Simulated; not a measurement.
**PdWN3: one candidate structure**

Aim: relax PdWN3 from this start, cubic perovskite type (Pm-3m, No. 221), and see where it ends.

Computed with an electronic-structure code (DFT r2SCAN, scalar-relativistic, plane waves, PAW, unless a step's input says otherwise).

1 further run of the same task is left out (set aside as unsound or not needed).

**1. The system as given**

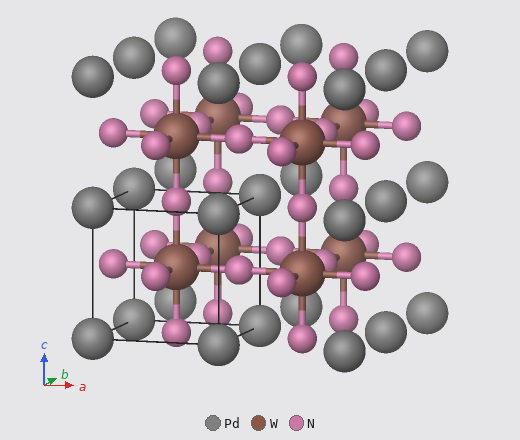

The starting structure, seen slightly off an axis (palladium grey, tungsten brown, nitrogen pink). 2×2×2 cells are drawn. Atoms on the faces are drawn again on the opposite ones.

Structure file:

```cif
data_structure
_symmetry_space_group_name_H-M 'Pm-3m'
_symmetry_Int_Tables_number 221
_cell_length_a 3.6528
_cell_length_b 3.6528
_cell_length_c 3.6528
_cell_angle_alpha 90.000
_cell_angle_beta 90.000
_cell_angle_gamma 90.000
_cell_volume 48.74
loop_
_atom_site_label
_atom_site_type_symbol
_atom_site_symmetry_multiplicity
_atom_site_Wyckoff_symbol
_atom_site_fract_x
_atom_site_fract_y
_atom_site_fract_z
_atom_site_occupancy
Pd1 Pd 1 a 0.00000 0.00000 0.00000 1
W1 W 1 b 0.50000 0.50000 0.50000 1
N1 N 3 c 0.00000 0.50000 0.50000 1
```

**2. Probe: one point at the start**

input.yaml reads:

```yaml
crystal:
  lattice:
    - [3.6527737837, 0.0, 0.0]
    - [0.0, 3.6527737837, 0.0]
    - [0.0, 0.0, 3.6527737837]
  atoms:
    - { symbol: Pd, position: [0.0, 0.0, 0.0] }
    - { symbol: W, position: [0.5, 0.5, 0.5] }
    - { symbol: "N", position: [0.0, 0.5, 0.5] }
    - { symbol: "N", position: [0.5, 0.0, 0.5] }
    - { symbol: "N", position: [0.5, 0.5, 0.0] }
basis:
  ecutwfc: 500
kpoints:
  mp_grid: { grid: [6, 6, 6] }
hamiltonian:
  xc: r2scan
scf:
  occupations: { method: gaussian, width: 0.1 }
  lower_state_search: "off"
output:
  forces: true
  stress: true
  eigenvalues: true
```

Started as:

```console
> dft run input.yaml --threads 1 --pin off --max-ram 2560MiB --backend cpu --events-out ev --progress --plain --runs-dir out
```

Standard output, cut to the lines that bear on the results:

```text
Warning: RAYON_NUM_THREADS=1 ignored (pool sized by the plan → 1); use --threads N
[...]
Pseudopotentials: kind: paw
Pseudopotential: Pd, paw, valence charge 18, recommended cutoff 500 eV (meta_gga), Pd.paw
Pseudopotential: W, paw, valence charge 14, recommended cutoff 500 eV (meta_gga), W.paw
Pseudopotential: N, paw, valence charge 5, recommended cutoff 500 eV (meta_gga), N.paw
Functional definition: r2SCAN
[...]
Crystal: 5 atoms, lattice volume = 48.738 Å³
Basis set: ecut = 500 eV, 1237 PW (Γ), exchange–correlation on 108×108×108 points (64 copies of the dense FFT grid, shifted against one another)
Bands: 29, of which v1, the nominal top of the filled ones, is band 24 counted from 1 (23 counted from 0)
[...]
SCF converged after 8 iterations
Free energy (F): -18530.943200 eV
[...]
E sigma→0 (E₀):  -18530.937327 eV
Entropy (-TS):   -0.011745 eV (-2.349 meV/atom)
Fermi energy:    17.098103 eV
[...]
--- Forces (eV/Å), atoms counted from 1 ---
  atom   1  Pd     0.00000000     0.00000000    -0.00000000
  atom   2  W      0.00000000    -0.00000000     0.00000000
  atom   3  N      0.00000000     0.00000000     0.00000000
  atom   4  N     -0.00000000    -0.00000000     0.00000000
  atom   5  N      0.00000000     0.00000000    -0.00000000
[...]
--- Stress (GPa, compression-positive) ---
       87.706084       0.000000       0.000000
        0.000000      87.706084       0.000000
        0.000000       0.000000      87.706084
  P = ⅓ Tr σ = 87.7061 GPa (877.061 kbar)
--- Band table (eV; the first three rows and the last of 20) ---
[...]
```

Wall time 5.7 s (1 thread of Arm Neoverse V1, shared host); peak memory 0.41 GiB.

Read-out: pressure 87.7 GPa, largest force 0.00 eV/Å, gap on this mesh none (metal). With stress or forces this large, a rough relaxation on a coarse mesh goes ahead of the careful one.

(Part 1 of 4 ends here.)
